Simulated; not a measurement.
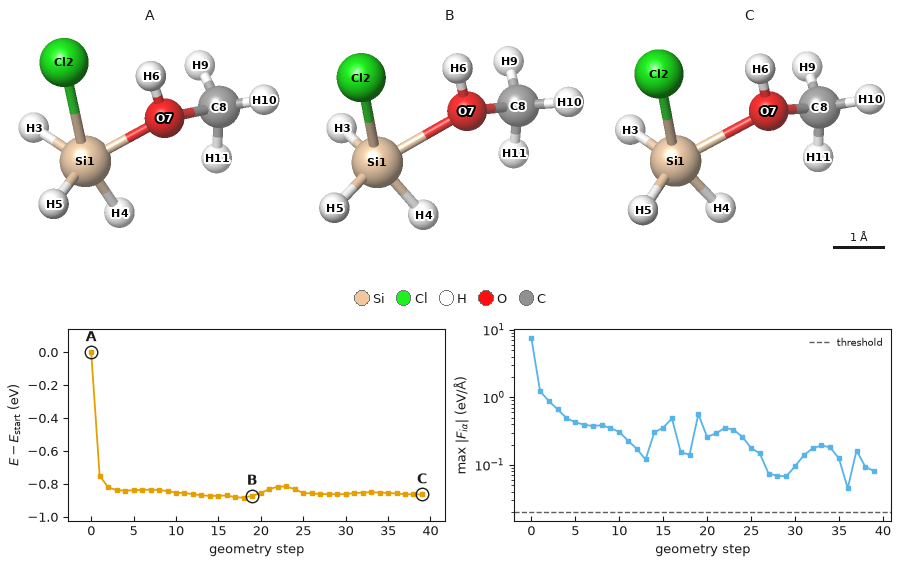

Frames of a saddle-point search of CH₇ClOSi, marked on the history of the run. A ball-and-stick model, seen at a tilt.

These are results of RKS BLYP-D4/def2-SVPD, not measurements.

Input file:
```yaml
crystal:
  periodic: [false, false, false]
  atoms:
    - {symbol: Si, position_ang: [-0.712748, 1.108681, -0.283381]}
    - {symbol: Cl, position_ang: [1.181735, 1.463783, -1.785296]}
    - {symbol: H, position_ang: [-1.406784, 0.794773, -1.570560]}
    - {symbol: H, position_ang: [-1.656992, 0.511102, 0.783541]}
    - {symbol: H, position_ang: [-0.747434, 2.521815, -0.006367]}
    - {symbol: H, position_ang: [1.244031, 0.084062, -0.495598]}
    - {symbol: O, position_ang: [0.622945, 0.022726, 0.232184]}
    - {symbol: C, position_ang: [0.458993, -1.428168, 0.696300]}
    - {symbol: H, position_ang: [0.269628, -2.032926, -0.229612]}
    - {symbol: H, position_ang: [1.191708, -1.735879, 1.258765]}
    - {symbol: H, position_ang: [-0.567356, -1.388225, 1.299195]}
basis:
  gaussian: {orbitals: def2-SVPD}
hamiltonian: {xc: {name: BLYP}, dispersion: d4}
saddle:
  f_tol: 0.02
  max_steps: 40
  mode_guess:
    - [-0.1173, -0.1811, 0.2645]
    - [0.3822, -0.2913, -0.0454]
    - [0.1494, -0.1479, 0.0961]
    - [-0.2276, -0.0290, 0.1860]
    - [0.1969, -0.1577, 0.0484]
    - [-0.1319, 0.4348, -0.3797]
    - [-0.1534, 0.1067, 0.0089]
    - [-0.0483, 0.0798, -0.0390]
    - [0.0623, 0.0743, -0.0643]
    - [-0.0352, 0.1480, -0.0139]
    - [-0.0771, -0.0365, -0.0617]
```

Launched with:
```bash
dft run in.yaml --threads 4 --pin off --events-out ev --progress --plain --max-ram 9574MiB
```

Question: What happens along the run?

Answer: The relaxation stopped without meeting its thresholds, so the last structure isn't shown to be converged. It used up its limit of 40 steps. The energy falls by 0.863 eV in 39 geometry steps. The largest force component goes from 7.6 to 0.081 eV/Å. The atom that moves furthest after the best rigid fit is Cl2 (0.30 Å). By element the largest moves are Cl 0.30 Å, H 0.24 Å, Si 0.20 Å, O 0.19 Å, C 0.09 Å. Among the contacts that change: Cl2–H6 1.890 → 2.205 Å, Si1–O7 1.797 → 2.085 Å, C8–H10 0.974 → 1.104 Å, Si1–Cl2 2.444 → 2.332 Å. Among the angles between lasting bonds that change: H4–Si1–O7 91.3° → 78.5°, Cl2–Si1–H3 82.0° → 93.7°, Cl2–Si1–H4 162.6° → 152.3°. Cost: 2.5 min on 4 threads of Arm Neoverse V2 (shared host). From step 0 to 19: Cl and H atoms move most (0.40 Å), energy −0.871 eV. From step 19 to 39: H4 moves most (0.25 Å), energy +0.008 eV.
